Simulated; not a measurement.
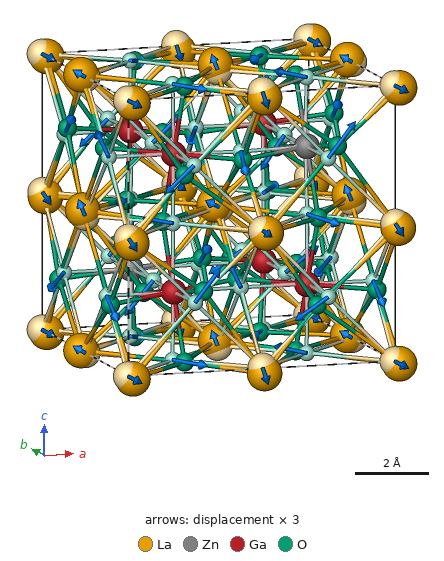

A relaxation of a defect cell of composition La8Zn2Ga6O24. The starting structure is drawn faded, the final one solid; blue arrows show the displacements, magnified 3 times.

Style: ball-and-stick. Shown: the cell of the calculation, reduced to other axes, slightly off an axis. Lengths and directions refer to the drawn axes.

The calculation used DFT, PBEsol, PAW, plane waves.

The input:
```yaml
crystal:
  lattice:
    - [7.729308, 0.000000, 0.000000]
    - [0.000000, 7.729308, 0.000000]
    - [0.000000, 0.000000, 7.729308]
  atoms:
    - { symbol: La, position: [0.001009, 0.997803, 0.999629] }
    - { symbol: La, position: [0.000730, 0.000487, 0.498220] }
    - { symbol: La, position: [0.998623, 0.503434, 0.003183] }
    - { symbol: La, position: [0.000652, 0.503896, 0.499766] }
    - { symbol: La, position: [0.500866, 0.999790, 0.999413] }
    - { symbol: La, position: [0.499252, 0.998614, 0.496895] }
    - { symbol: La, position: [0.501516, 0.495555, 0.998415] }
    - { symbol: La, position: [0.493413, 0.502887, 0.500208] }
    - { symbol: Zn, position: [0.248794, 0.252326, 0.248113] }
    - { symbol: Zn, position: [0.751579, 0.743542, 0.750949] }
    - { symbol: Ga, position: [0.247930, 0.255241, 0.755344] }
    - { symbol: Ga, position: [0.248898, 0.752553, 0.248766] }
    - { symbol: Ga, position: [0.251609, 0.744946, 0.747517] }
    - { symbol: Ga, position: [0.750687, 0.248144, 0.248914] }
    - { symbol: Ga, position: [0.750231, 0.249948, 0.749270] }
    - { symbol: Ga, position: [0.749831, 0.751367, 0.251059] }
    - { symbol: O, position: [0.247646, 0.249742, 0.003180] }
    - { symbol: O, position: [0.249489, 0.250425, 0.501257] }
    - { symbol: O, position: [0.248399, 0.749200, 0.001822] }
    - { symbol: O, position: [0.253177, 0.748271, 0.497294] }
    - { symbol: O, position: [0.752446, 0.245564, 0.003317] }
    - { symbol: O, position: [0.748053, 0.248480, 0.497995] }
    - { symbol: O, position: [0.748256, 0.749568, 0.000049] }
    - { symbol: O, position: [0.749733, 0.751172, 0.503779] }
    - { symbol: O, position: [0.001104, 0.249124, 0.252772] }
    - { symbol: O, position: [0.000935, 0.245665, 0.750382] }
    - { symbol: O, position: [0.000227, 0.749490, 0.245784] }
    - { symbol: O, position: [0.004508, 0.747377, 0.749723] }
    - { symbol: O, position: [0.502203, 0.254323, 0.248739] }
    - { symbol: O, position: [0.502125, 0.251898, 0.748003] }
    - { symbol: O, position: [0.505398, 0.749107, 0.251061] }
    - { symbol: O, position: [0.497452, 0.747401, 0.748183] }
    - { symbol: O, position: [0.246247, 0.001895, 0.248120] }
    - { symbol: O, position: [0.247824, 0.003699, 0.749417] }
    - { symbol: O, position: [0.248951, 0.505414, 0.249881] }
    - { symbol: O, position: [0.243762, 0.497261, 0.747225] }
    - { symbol: O, position: [0.751254, 0.998661, 0.248871] }
    - { symbol: O, position: [0.750654, 0.006256, 0.752045] }
    - { symbol: O, position: [0.748010, 0.502950, 0.251810] }
    - { symbol: O, position: [0.750343, 0.501824, 0.744037] }
  symmetry: { detect: false }
kpoints:
  mp_grid: { grid: [1, 1, 1], shift: [0.25, 0.25, 0.25] }
hamiltonian:
  xc: pbesol
scf:
  occupations: { method: fermi_dirac, width: 0.01 }
relax:
  f_tol: 0.03
  max_steps: 80
  escape_saddle: false
  adjacent_minimum: "off"
output:
  forces: true
  eigenvalues: true
  populations: true
```

Command:
```bash
dft run in.yaml --threads 7 --pin off --max-ram 13300MiB --runs-dir r --events-out ev --progress --plain
```

Which element moves most?

Oxygen: up to 0.43 Å, against 0.18 Å for lanthanum.

What did the optimiser do to the structure, and how much energy did it gain?

The largest moves, 0.43 Å, are those of O28 and O29. O28 goes along [2 0 3]. Largest moves by element: O 0.43 Å, La 0.18 Å, Ga 0.06 Å, Zn 0.05 Å. The lattice vectors keep their values. Near-neighbour distances that change, for instance: La8–O20 2.654 → 3.201 Å, La3–O35 2.717 → 3.227 Å, La1–O19 2.711 → 3.201 Å, La6–O33 2.743 → 3.227 Å. Bond angles that change, for instance: Zn10–O28–Ga13 178.5° → 155.7°, Ga12–O31–Ga16 178.6° → 156.2°, Zn9–O29–Ga14 178.1° → 156.0°. The energy falls by 2.397 eV per cell of the calculation in 10 geometry steps. Largest force component: 1.7 eV/Å at the start, 0.018 eV/Å at the end. The run took 55 s on 7 threads of Arm Neoverse-V2, peak memory 1.1 GiB.

Limits of the set-up: the periodic images lie only 7.7 Å apart, so the values are limited by the cell's size.
